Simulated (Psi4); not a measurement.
KI: single-point calculation

- system: KI (Potassium Iodide)
- method: r2SCAN/def2-TZVPPD, RKS, core potentials def2 (Psi4 1.11)

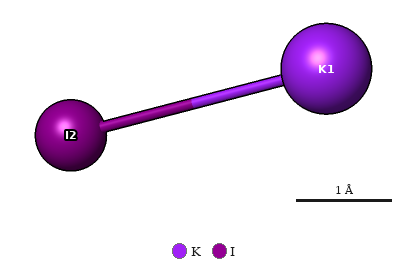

Fig. 1: The structure (ball-and-stick view, seen at a tilt; atoms are numbered from 1 in the order of the input). Sticks mark near contacts. Bond lengths as drawn: I–K 3.05 Å.

**Results in brief**

```tsv
quantity	value
outcome	converged
total energy	−897.796079 hartree
basis functions	95
HOMO	−4.69 eV
LUMO	−1.28 eV
dipole moment	11.06 D
hardware	1 thread of Intel Xeon @ 2.50GHz (Skylake/Cascade Lake), 12 GiB of memory available, shared host
wall time	26 s
peak memory	0.67 GiB
```

**Input (calc.dat)**
```
memory 1600 MB

molecule geom {
  0 1
  K
  I 1 R2

  R2 = 3.047844
  symmetry c1
}

set globals {
  basis                def2-TZVPPD
  puream               true
  e_convergence        1e-09
  d_convergence        1e-08
  scf_type             pk
  dft_radial_points    99
  dft_spherical_points 590
}

energy_value, wavefunction = energy("r2scan", return_wfn=True)
oeprop(wavefunction, "LOWDIN_CHARGES", "MAYER_INDICES", "QUADRUPOLE")
```

Launched with:
```bash
psi4 -n 1 calc.dat calc.out
```

**What the program printed**
```
Psi4 1.11 release

   => Loading Basis Set <=

    Name: DEF2-TZVPPD
    Role: ORBITAL
    Keyword: BASIS

    !!!  WARNING: ECP capability is in beta. Please check occupations closely.  !!!

         ---------------------------------------------------------
                                   SCF
                              RKS Reference
                        1 Threads,   1525 MiB Core
         ---------------------------------------------------------

  ==> Geometry <==

    Molecular point group: c1
    Full point group: C_inf_v

    Geometry (in Angstrom), charge = 0, multiplicity = 1:

       Center              X                  Y                   Z               Mass
    ------------   -----------------  -----------------  -----------------  -----------------
         K            0.000000000000     0.000000000000    -2.331882082605    38.963706486400
         I            0.000000000000     0.000000000000     0.715961917395   126.904471900000

  Running in c1 symmetry.

  Rotational constants: A = ************  B =      0.06087  C =      0.06087 [cm^-1]
  Rotational constants: A = ************  B =   1824.97793  C =   1824.97793 [MHz]
  Nuclear repulsion =   82.471141918106710

  Charge       = 0
  Multiplicity = 1
  Electrons    = 44
  Nalpha       = 22
  Nbeta        = 22

  ==> Algorithm <==

  SCF Algorithm Type is PK.
  DIIS enabled.
  MOM disabled.
  Fractional occupation disabled.
  Guess Type is SAD.
  Energy threshold   = 1.00e-09
  Density threshold  = 1.00e-08
  Integral threshold = 1.00e-12

  ==> Primary Basis <==

  Basis Set: DEF2-TZVPPD
    Blend: DEF2-TZVPPD
    Number of shells: 33
    Number of basis functions: 95
    Number of Cartesian functions: 108
    Spherical Harmonics?: true
    Max angular momentum: 3

  Core potential: DEF2-TZVPPD
    Number of shells: 4
    Number of ECP primitives: 29
    Number of ECP core electrons: 28
    Max angular momentum: 3

  ==> DFT Potential <==

   => LibXC <=

    Version 7.1.2

   => Composite Functional: R2SCAN <=

    r2SCAN Meta-GGA XC Functional  (0.1021/acs.jpclett.0c02405)

    Deriv               =              1
    GGA                 =           TRUE
    Meta                =           TRUE

    Exchange Hybrid     =          FALSE
    MP2 Hybrid          =          FALSE

   => Exchange Functionals <=

    1.0000   XC_MGGA_X_R2SCAN

   => Correlation Functionals <=

    1.0000   XC_MGGA_C_R2SCAN

   => LibXC Density Thresholds  <==

    XC_MGGA_C_R2SCAN:  1.00E-15
    XC_MGGA_X_R2SCAN:  1.00E-11

   => Molecular Quadrature <=

    Radial Scheme          =       TREUTLER
    Pruning Scheme         =           NONE
    Nuclear Scheme         =       TREUTLER

    Blocking Scheme        =         OCTREE
    BS radius alpha        =              1
    Pruning alpha          =              1
    Radial Points          =             99
    Spherical Points       =            590
    Total Points           =         111477
    Total Blocks           =           1052
    Max Points             =            254
    Max Functions          =             90
    Weights Tolerance      =       1.00E-15

  ==> Integral Setup <==

  Using in-core PK algorithm.
   Calculation information:
      Number of atoms:                   2
      Number of AO shells:              33
      Number of primitives:             66
      Number of atomic orbitals:       108
      Number of basis functions:        95

      Integral cutoff                 1.00e-12
      Number of threads:                 1

  Performing in-core PK
  Using 20798160 doubles for integral storage.
  We computed 143628 shell quartets total.
  Whereas there are 157641 unique shell quartets.

  ==> DiskJK: Disk-Based J/K Matrices <==

    J tasked:                  Yes
    K tasked:                   No
    wK tasked:                  No
    Memory [MiB]:              621
    Schwarz Cutoff:          1E-12

  Cached 50.0% of DFT collocation blocks in 0.273 [GiB].

  Minimum eigenvalue in the overlap matrix is 1.6382853824E-03.
  Reciprocal condition number of the overlap matrix is 3.6566279265E-04.
    Using symmetric orthogonalization.

  ==> Pre-Iterations <==

  SCF Guess: Superposition of Atomic Densities via on-the-fly atomic UHF (no occupation information).

   -------------------------
    Irrep   Nso     Nmo
   -------------------------
     A         95      95
   -------------------------
    Total      95      95
   -------------------------

  ==> Iterations <==

                        Total Energy        Delta E     RMS |[F,P]|

   @RKS iter SAD:  -895.48340177287116   -8.95483e+02   0.00000e+00
   @RKS iter   1:  -897.17781438949305   -1.69441e+00   1.19916e-02 ADIIS/DIIS
   @RKS iter   2:  -892.37316281681569    4.80465e+00   1.89800e-02 ADIIS/DIIS
   @RKS iter   3:  -897.69981208867989   -5.32665e+00   3.36013e-03 ADIIS/DIIS
   @RKS iter   4:  -897.78632649045062   -8.65144e-02   1.73217e-03 ADIIS/DIIS
   @RKS iter   5:  -897.79279281700133   -6.46633e-03   9.33349e-04 ADIIS/DIIS
   @RKS iter   6:  -897.79591922502425   -3.12641e-03   1.74791e-04 ADIIS/DIIS
   @RKS iter   7:  -897.79605821483608   -1.38990e-04   5.61429e-05 DIIS
   @RKS iter   8:  -897.79607840374865   -2.01889e-05   8.71685e-06 DIIS
   @RKS iter   9:  -897.79607881364086   -4.09892e-07   1.13596e-06 DIIS
   @RKS iter  10:  -897.79607881946799   -5.82713e-09   2.17248e-07 DIIS
   @RKS iter  11:  -897.79607881968400   -2.16005e-10   3.47482e-08 DIIS
   @RKS iter  12:  -897.79607881968661   -2.61480e-12   2.12389e-08 DIIS
   @RKS iter  13:  -897.79607881968923   -2.61480e-12   1.74018e-09 DIIS
  Energy and wave function converged.

  ==> Post-Iterations <==

   Electrons on quadrature grid:
      Ntotal   =   43.9999988974 ; deviation = -1.103e-06

    Orbital Energies [Eh]
    ---------------------

    Doubly Occupied:

       1A   -129.451492     2A    -13.125904     3A    -10.451338
       4A    -10.451338     5A    -10.450891     6A     -6.678801
       7A     -4.692392     8A     -4.691752     9A     -4.691752
      10A     -1.744837    11A     -1.744405    12A     -1.744405
      13A     -1.743709    14A     -1.743702    15A     -1.359809
      16A     -0.737727    17A     -0.737727    18A     -0.734431
      19A     -0.550299    20A     -0.183210    21A     -0.172236
      22A     -0.172236

    Virtual:

      23A     -0.047208    24A      0.000342    25A      0.000342
      26A      0.009961    27A      0.037199    28A      0.058399
      29A      0.066216    30A      0.066216    31A      0.068003
      32A      0.068003    33A      0.069219    34A      0.069219
      35A      0.081554    36A      0.086971    37A      0.086971
      38A      0.133807    39A      0.159576    40A      0.159576
      41A      0.178098    42A      0.196481    43A      0.216706
      44A      0.216706    45A      0.236570    46A      0.236570
      47A      0.247155    48A      0.247155    49A      0.263033
      50A      0.337085    51A      0.337085    52A      0.432970
      53A      0.434338    54A      0.434339    55A      0.456163
      56A      0.456163    57A      0.461355    58A      0.647838
      59A      0.647838    60A      0.673266    61A      0.776741
      62A      0.890423    63A      0.940289    64A      0.940289
      65A      0.946437    66A      0.946445    67A      0.950286
      68A      0.950286    69A      1.056653    70A      1.114329
      71A      1.114330    72A      1.155515    73A      1.155515
      74A      1.232330    75A      1.332995    76A      1.332995
      77A      1.523394    78A      1.591732    79A      1.591738
      80A      1.627705    81A      1.627705    82A      1.694549
      83A      3.127296    84A      3.127344    85A      3.127982
      86A      3.127982    87A      3.137824    88A      3.137824
      89A      3.174262    90A      4.357983    91A     34.709715
      92A     34.709715    93A     34.830120    94A     43.028624
      95A    118.211453

    Final Occupation by Irrep:
              A
    DOCC [    22 ]
    NA   [    22 ]
    NB   [    22 ]

  @RKS Final Energy:  -897.79607881968923

   => Energetics <=

    Nuclear Repulsion Energy =             82.4711419181067100
    One-Electron Energy =               -1509.2988678189174152
    Two-Electron Energy =                 584.8882561063294361
    DFT Exchange-Correlation Energy =     -55.8566090252079306
    Empirical Dispersion Energy =           0.0000000000000000
    VV10 Nonlocal Energy =                  0.0000000000000000
    Total Energy =                       -897.7960788196892281

Computation Completed

Properties will be evaluated at   0.000000,   0.000000,   0.000000 [a0]

Properties computed using the SCF density matrix

 Multipole Moments:

 ------------------------------------------------------------------------------------
     Multipole            Electronic (a.u.)      Nuclear  (a.u.)        Total (a.u.)
 ------------------------------------------------------------------------------------

 L = 1.  Multiply by 2.5417464519 to convert [e a0] to [Debye]
 Dipole X            :          0.0000001            0.0000000            0.0000001
 Dipole Y            :         -0.0000001            0.0000000           -0.0000001
 Dipole Z            :         45.5504608          -49.9014529           -4.3509921
 Magnitude           :                                                    4.3509921

 ------------------------------------------------------------------------------------

	total time  =         24 seconds =       0.40 minutes

Properties will be evaluated at   0.000000,   0.000000,   0.000000 [a0]
OEProp: No title given, name of density matrix used for the following properties is 'SCF density'

 Multipole Moments:

 ------------------------------------------------------------------------------------
     Multipole            Electronic (a.u.)      Nuclear  (a.u.)        Total (a.u.)
 ------------------------------------------------------------------------------------

 L = 1.  Multiply by 2.5417464519 to convert [e a0] to [Debye]
 Dipole X            :          0.0000001            0.0000000            0.0000001
 Dipole Y            :         -0.0000001            0.0000000           -0.0000001
 Dipole Z            :         45.5504608          -49.9014529           -4.3509921
 Magnitude           :                                                    4.3509921

 L = 2.  Multiply by 1.3450342976 to convert [e a0^2] to [Debye ang]
 Quadrupole XX       :        -30.8547786            0.0000000          -30.8547786
 Quadrupole XY       :          0.0000000            0.0000000            0.0000000
 Quadrupole XZ       :         -0.0000002            0.0000000           -0.0000002
 Quadrupole YY       :        -30.8547786            0.0000000          -30.8547786
 Quadrupole YZ       :          0.0000001            0.0000000            0.0000001
 Quadrupole ZZ       :       -427.9194776          414.7107711          -13.2087066
 Traceless XX        :        132.3548997         -138.2369237           -5.8820240
 Traceless YY        :        132.3548997         -138.2369237           -5.8820240
 Traceless ZZ        :       -264.7097993          276.4738474           11.7640480

 ------------------------------------------------------------------------------------
  Lowdin Charges: (a.u.)
   Center  Symbol    Alpha    Beta     Spin     Total
       1     K     9.24386  9.24386  0.00000  0.51228
       2     I    12.75614 12.75614  0.00000 -0.51228

  Total alpha = 22.00000, Total beta = 22.00000, Total charge =  0.00000

  Mayer Bond Indices:

  Irrep: 1 Size: 2 x 2

                 1                   2

    1     0.00000000000000     0.32108882955514
    2     0.32108882955514     0.00000000000000

  Atomic Valences:

 #  #
 Irrep: 1
      1:    0.321088829555137
      2:    0.321088829555137

    Psi4 run time: 0:00:23.54
```

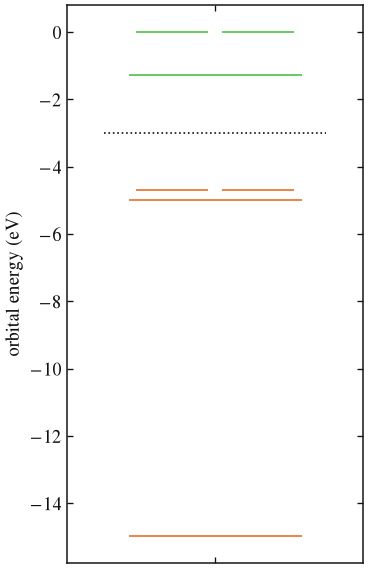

Fig. 2: Orbital energies near the frontier; the dotted line parts filled from empty levels, and levels within 0.02 eV of each other stand side by side. Highest filled −4.69 eV, lowest empty −1.28 eV, 3.41 eV apart.

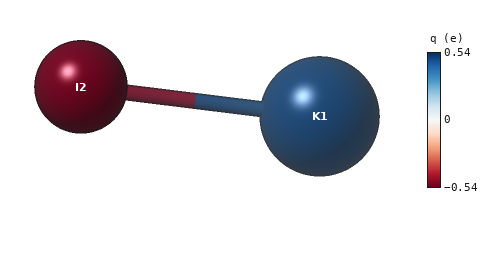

Fig. 3: Löwdin charges, as the colour of each atom (ball-and-stick view, seen at a tilt; atoms are numbered from 1 in the order of the input). By element: K +0.51 and I −0.51 e.
